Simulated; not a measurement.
# CoSi6Ni2: one candidate of a structure search, part 2 of 2

Aim: relax a trial structure of CoSi6Ni2 and see where it ends.

DFT PBE, scalar-relativistic, plane waves, PAW.

**4. Final relaxation**

The end of the coarse run is made exact in the group found at a tolerance of 0.06 Å and reduced to its primitive cell. The moments had died out, so spin is switched off.

File input.yaml:

```yaml
crystal:
  lattice:
    - [3.8041323753, 0.0, 0.0]
    - [-1.9020661876, 3.2944752764, 0.0]
    - [0.0, 0.0, 9.3905158591]
  atoms:
    - { symbol: Co, position: [0.0, 0.0, 0.0] }
    - { symbol: Si, position: [0.3333333333, 0.6666666667, 0.5834318582] }
    - { symbol: Si, position: [0.6666666667, 0.3333333333, 0.9203042033] }
    - { symbol: Si, position: [0.0, 0.0, 0.243529033] }
    - { symbol: Si, position: [0.3333333333, 0.6666666667, 0.0796957967] }
    - { symbol: Si, position: [0.6666666667, 0.3333333333, 0.4165681418] }
    - { symbol: Si, position: [0.0, 0.0, 0.756470967] }
    - { symbol: Ni, position: [0.3333333333, 0.6666666667, 0.3340053741] }
    - { symbol: Ni, position: [0.6666666667, 0.3333333333, 0.6659946259] }
basis:
  ecutwfc: 420
kpoints:
  mp_grid: { grid: [12, 12, 4] }
hamiltonian:
  xc: pbe
scf:
  occupations: { method: gaussian, width: 0.1 }
output:
  forces: true
  stress: true
  eigenvalues: true
  write_density: true
  write_potential: true
  elf: true
  volumetric_format: npy
relax:
  adjacent_minimum: "off"
  f_tol: 0.01
  max_steps: 80
  cell: { stress_tol: 0.05 }
```

On the command line:

```bash
$ dft run input.yaml --threads 1 --pin off --max-ram 2560MiB --backend cpu --events-out ev --progress --plain --runs-dir out
```

The program printed, cut to the lines that bear on the results:

```text
Warning: RAYON_NUM_THREADS=1 ignored (pool sized by the plan → 1); use --threads N
[...]
Pseudopotentials: kind: paw
Pseudopotential: Co, paw, valence charge 17, recommended cutoff 420 eV (normal), Co.paw
Pseudopotential: Si, paw, valence charge 4, recommended cutoff 420 eV (normal), Si.paw
Pseudopotential: Ni, paw, valence charge 18, recommended cutoff 420 eV (normal), Ni.paw
Functional definition: PBE
[...]
Crystal: 9 atoms, lattice volume = 117.688 Å³
Basis set: ecut = 420 eV, 2287 PW (Γ), exchange–correlation on 54×54×128 points (8 copies of the dense FFT grid, shifted against one another)
Bands: 48, of which v1, the nominal top of the filled ones, is band 39 counted from 1 (38 counted from 0)
Symmetry: 12 space group operations
Space group: P-3m1 (ITA 164), of the structure as read, at distance tolerance 4.9e-5 Å
k-points: 69 of 576
[...]
  cell:  # Å, volume = 118.1756 Å³
    - [3.8219293456668306, -2.9002617976911e-11, -3.564162975677903e-20]
    - [-1.9109646728082983, 3.3098879048312133, -3.5641629757711577e-20]
    - [-8.798150444267887e-20, -1.5238843582106132e-19, 9.341829165547823]
  atoms:
    - { symbol: Co, position: [-1.9696390333878662e-35, -8.442230233656038e-35, -8.819643194237127e-21] }
    - { symbol: Si, position: [0.33333333333333337, 0.6666666666666667, 0.5849406639591048] }
    - { symbol: Si, position: [0.6666666666666665, 0.3333333333333333, 0.921613498720707] }
    - { symbol: Si, position: [1.090851951158551e-19, 1.0908519511680985e-19, 0.24472313935104736] }
    - { symbol: Si, position: [0.33333333333333337, 0.6666666666666667, 0.07838650127929314] }
    - { symbol: Si, position: [0.6666666666666665, 0.3333333333333333, 0.4150593360408954] }
    - { symbol: Si, position: [-1.0908519511585512e-19, -1.090851951168099e-19, 0.7552768606489528] }
    - { symbol: Ni, position: [0.33333333333333337, 0.6666666666666667, 0.3340566625979512] }
    - { symbol: Ni, position: [0.6666666666666665, 0.3333333333333333, 0.665943337402049] }
```

It took 2.9 min on 1 thread of Intel Xeon at 2.70GHz, shared host; peak memory 0.63 GiB.

Relaxation path:

```
step  E - E(step 1) (eV/cell)  largest force component (eV/Å)  pressure (GPa)  volume (Å³)
   1                   0.0000                          0.0796            0.64       117.69
   2                  -0.0062                          0.0453            0.29       117.95
   3                  -0.0072                          0.0068            0.01       118.17
   4                  -0.0072                          0.0031            0.00       118.18
   5                  -0.0074                          0.0032            0.00       118.18
```

Step 1 is the start. Step 5 repeats the geometry before it on a plane-wave basis chosen anew for that cell, so its energy need not be comparable with the rows above.

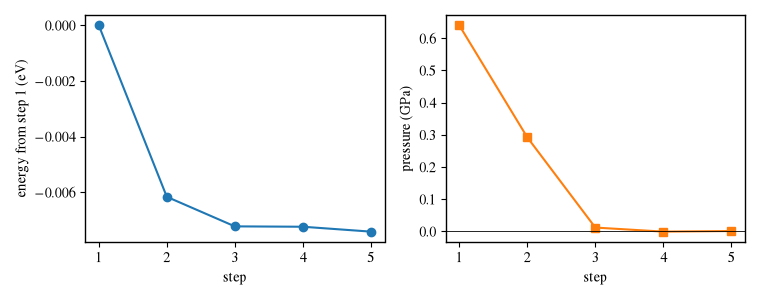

Energy and pressure along the relaxation.

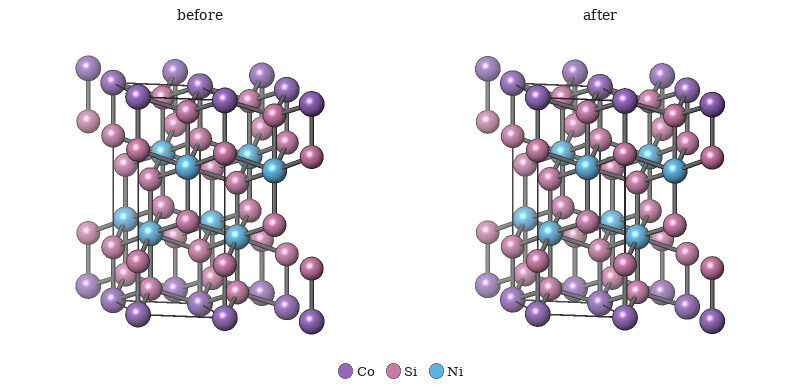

The structure before (left) and after (right) the relaxation, drawn at the same scale. The change is too small to see at this scale.

|  | before | after | change |
| --- | --- | --- | --- |
| a (Å) | 3.804 | 3.822 | +0.5 % |
| b (Å) | 3.804 | 3.822 | +0.5 % |
| c (Å) | 9.391 | 9.342 | -0.5 % |
| volume (Å³/atom) | 13.08 | 13.13 | +0.4 % |
| shortest distance (Å) | 2.287 | 2.286 | 0.0 % |
| space group (0.01 Å) | P-3m1 | P-3m1 | same |

Forces and stress were held to the start's 12 operations: a distortion of lower symmetry was not tested.

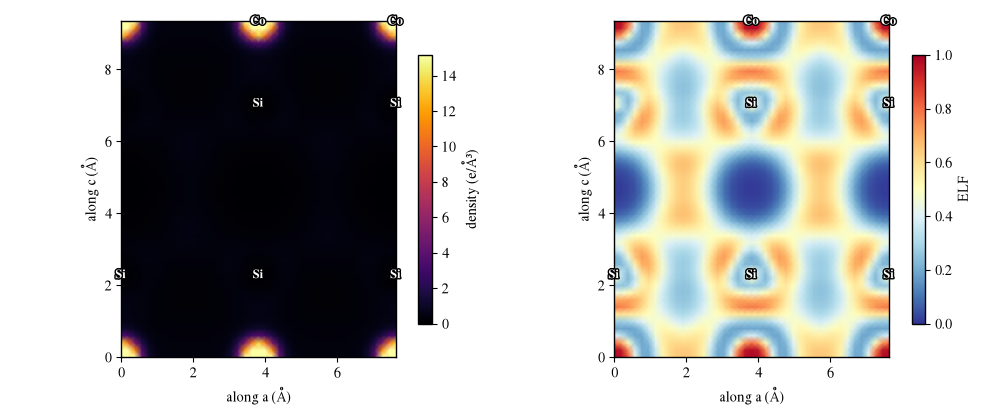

Density (left) and ELF (right) in a lattice plane of the grid's cell (edges 3.82 and 9.34 Å, at 0.000 of the third edge), which holds Co and Si. Only atoms in the plane are labelled; the density scale stops at 15.17 e/Å³. Both are smooth fields of the valence electrons: close to the nuclei they are not physical.

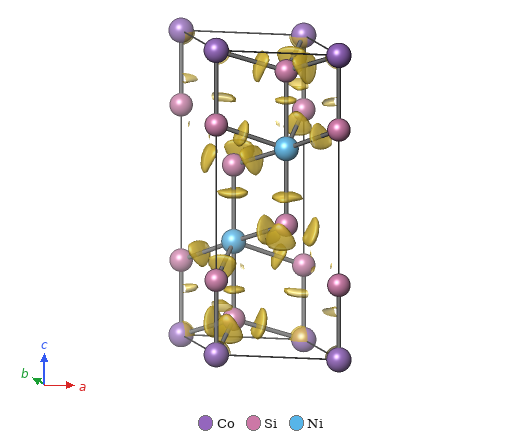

Surface of ELF = 0.72, drawn in one cell.

Outside the cores ELF peaks at 0.78 on the Si–Co line, 0.9 Å from Si; 0.78 on the Si–Ni line, 0.9 Å from Si.

**5. Results**

This closing draws on all 2 parts. Changes of volume or cell count from the first structure of part 1.

| quantity | value |
| --- | --- |
| symmetry at the end (tolerance 0.05 Å) | space group P-3m1 (No. 164) |
| conventional cell | a = 3.822 Å, b = 3.822 Å, c = 9.342 Å, α = 90.00°, β = 90.00°, γ = 120.00° |
| volume | 13.13 Å³/atom |
| energy over the elements | -0.42 eV/atom |
| gap on the mesh | none (metal) |

What this shows: The space group P-3m1 (No. 164) is kept, and the volume per atom shrinks by 2.9 % from the first guess. It lies below the elements, which doesn't yet make it stable: competing phases were not computed in this session. No finished test with a distortion of lower symmetry is shown, so the end may be a saddle point. A spin-polarised run here lost its starting moments, which speaks against magnetism, though one start doesn't rule it out. Other magnetic orders were not searched.
